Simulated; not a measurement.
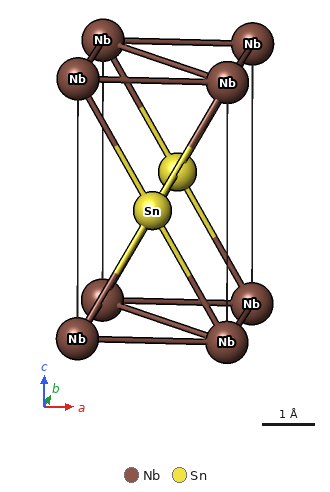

The structure as given in the input (ball-and-stick view of the reduced cell, seen at an oblique angle). Near neighbours in the crystal (not all of them lie inside the picture): Nb has 6 Nb at 3.12 to 3.17 Å and 6 Sn at 2.97 to 3.03 Å; Sn has 6 Nb at 2.97 to 3.03 Å and 6 Sn at 3.12 to 3.17 Å.

**Run report: NbSn, single-point calculation**

System: NbSn (P-1, 2 atoms in the cell).
Method: DFT, PBE, all-electron PAW with datasets made for the crystal, scalar-relativistic.

It belongs to a series of runs on one base structure; here: equal xy, yz and zx shear strains of +1.5 %, crystal datasets.

Input file
```yaml
crystal:
  lattice:
    - [1.6014162605, -0.8604259919, 4.7631263654]
    - [0.0493046536, 1.8514982627, 4.7717602064]
    - [-1.5436627278, -0.8840140844, 4.7395382729]
  atoms:
    - { symbol: Nb, position: [0.0, 0.0, 0.0] }
    - { symbol: Sn, position: [0.5, 0.5, 0.5] }
kpoints:
  mp_grid: { grid: [16, 16, 16] }
scf:
  occupations: { method: fermi_dirac, width: 0.03 }
hamiltonian:
  xc: pbe
  pseudopotentials: { kind: all_electron, datasets: crystal }
output:
  forces: true
  stress: true
  eigenvalues: true
  efg: { contact_densities: true }
```

Hardware: 1 thread of Intel Xeon @ 2.90GHz (Ice Lake), 12 GiB of memory available, shared host.

Launch command:
```bash
dft run input.yaml --threads 1 --pin off --max-ram 2048MiB --backend cpu --events-out ev --progress --plain --runs-dir out
```

The program's output
```
basis.fft_grid_basis auto: the FFT boxes are laid along the combinations [[1, -1, 0], [1, 0, -1], [0, 0, 1]] of the cell's own vectors, 3.125, 3.145 and 5.062 Å long. The dense box has 18×18×27 points. Along the cell's own vectors, as sized, it would have 27×27×27, 2.25 times as many. basis.fft_grid_basis: typed keeps the cell's own vectors: state it where this run's energies or levels are differenced outside the engine with another run's, or held beside a run that keeps those vectors.
hamiltonian.pseudopotentials.datasets: crystal makes datasets for this crystal and solves the spheres of its atoms anew in each pass: cutoff 260.0 eV, the density's 1040.0 eV; recipe 91ee9949f888.33, for an error of 0.50 meV an atom under PBE, 1.0 meV for the cell; an energy difference from a run of another recipe may be off by several times the error for the cell, under r2SCAN by more, where some 0.1 meV an atom stays at smaller errors; Nb in spheres of 1.376 Å, 13 of its electrons in bands; Sn in spheres of 1.376 Å, 14 of its electrons in bands
band count auto-derived: 20 (N_el = 27.0; filled up to band 14; 18 by the electrons, moments and atoms)
Nb, Sn: output.efg is read without spin–orbit coupling, which moves field gradients at and beside such atoms by some per cent and up to a factor of two; PAW files take it under magnetization.noncollinear and magnetization.spin_orbit
Engine: dft, x86_64-unknown-linux-gnu
Pseudopotentials: kind: all_electron
Pseudopotential: Nb, paw, valence charge 13, recommended cutoff 260 eV (normal), crystal/all_electron/pbe/scalar/gaussian/Nb, Koelling and Harmon's equation, gaussian nucleus
Pseudopotential: Sn, paw, valence charge 14, recommended cutoff 260 eV (normal), crystal/all_electron/pbe/scalar/gaussian/Sn, Koelling and Harmon's equation, gaussian nucleus
Functional definition: PBE
  parameter kappa = 0.804
  parameter beta = 0.06672455060314922
  exchange = pbe_x(kappa = kappa, mu = beta*pi^2/3)
  correlation = pbe_c(beta = beta)
Error: memory limit exceeded: the `scf loop` phase needs 4.23 GiB against the run's memory maximum of 2.00 GiB; largest carriers: site augmentations 3.17 GiB, ion tables 0.46 GiB, unmodelled-tail allowance 0.28 GiB, wavefunctions 0.24 GiB, plane-wave basis 0.05 GiB; this run sums exchange and correlation above basis.xc_grid: 1 (its plan line states the level, which a resume's fixed deck keeps): xc box scratch, where this phase holds it, is freed by typing basis.xc_grid: 1 where that is served, the dense box, on which forces and the stress change with where the atoms sit on the grid; above 1 it holds sets of fields, each of the dense FFT grid's size, one where xc_sum_sets_ram_shed is told, and more where that grid is small for the threads, which a lower --threads can ease, or where more sets divide its points along the first axis more evenly among the threads; basis.xc_grid: 2 can take less where it holds more than four sets; beside a kernel that the sum folds it holds no such fields, which stand under nonlocal-correlation fold; on files that bring a core charge a lower level frees more under converged xc re-evaluation or converged xc re-evaluation excess, where this phase holds it, and far more under ion tables or, behind the SCF, source scf tables, which hold that charge on the exchange–correlation grid, the cube of the level in points for each point of the dense grid (where the key is left out runs that use forces, runs that use the stress, dielectric runs by a finite field, finite-displacement phonons, runs of phonons.displacement_patterns under a GGA or a meta-GGA, phonons by method: dfpt, dielectric runs by the response, runs on support functions, runs on PAW files under a meta-GGA or a hybrid on one, runs at kind: all_electron or under a hybrid on a GGA, runs under a text's formulas of a gradient, and runs on PAW files that evaluate rPW86 or Becke's exchange or LYP's correlation can take a finer level, which can go by the root key accuracy; a number is taken as typed; a frozen pass over a finer state takes that state's level too); a lower level also moves a phonon response's frequencies, a U that a linear-response series measures and a field's Born charges, by the response (dielectric, § Limitations, in the input reference) or by a finite field; with basis.ecutrho_ratio left out a phonons.method: dfpt run under a GGA can take a denser grid at level 1, and more memory; under checkpoint.post_process_only, output.atomic_orbital_hamiltonian's pass stands at its saved state's level: that level is lowered only in the run that saves the state, and a lower --threads takes less chiefly on a dense grid that is small for the threads; these 20 bands are the automatic count; the count by the electrons, moments and atoms is 18; an scf.n_extra_bands on which a cell solves 18 bands in all can need less memory (or more, where it leaves more of the atoms' orbitals to be made) and can leave out the levels over it with their charge, which can shift the free energy and, with no warning, what is differenced from one; wavefunction blocks cannot be spilled: a run that solves its atoms' spheres anew in each pass reads every wavefunction block at once
with nothing else changed it takes a maximum of at least 4.24 GiB, with nothing to spare, and 4.66 GiB leaves up to a tenth: --max-ram 4.66GiB where that set the maximum, else more of the term that did, and with no share typed, where 4.66 GiB is over 0.88 of the host's memory or its container's limit, a share of 0.88 or more that holds the maximum too (--max-ram-frac F), where one does; The budget is ten elevenths of this run's memory maximum, which was set by `override`, `--max-ram`. Only more of that lifts it, as far as the next of its terms, where there is one: `probe`, the memory found free on the host or within its container's limit (plus what this process already holds); `hard-limit-fraction`, `--max-ram-frac`'s share of the host's memory or its container's limit, at most the whole. Or run on fewer --threads (every phase holds memory for each worker), or reduce the deck (k-points, bands, cutoff, basis.xc_grid; a resume cannot: its deck is fixed); --dry-run prints the memory plan (there is none under scf.eigensolver.kind: dense, nor of a phonons: deck that is refused for the q-mesh of its integrals; under relax.cell it leaves out what runs after the relaxation; the manual's page Python interface lists what else it leaves out, under The engine at run.memory_plan())
```

What the run reported

```csv
quantity,value
outcome,refused by the program
space group (tolerance 0.01 Å),P-1 (2)
```

What went wrong

The program refused the input: “memory limit exceeded: the `scf loop` phase needs 4.23 GiB against the run's memory maximum of 2.00 GiB; largest carriers: site augmentations 3.17 GiB, ion tables 0.46 GiB, unmodelled-tail allowance 0.28 GiB, wavefunctions 0.24 GiB, plane-wave basis 0.05 GiB …”

Run time: the run behind this (2 atoms in its input) lasted 1.2 s of wall time on one thread of Intel Xeon Platinum 8375C (Ice Lake). The machine was shared with other jobs. The program was a development build.
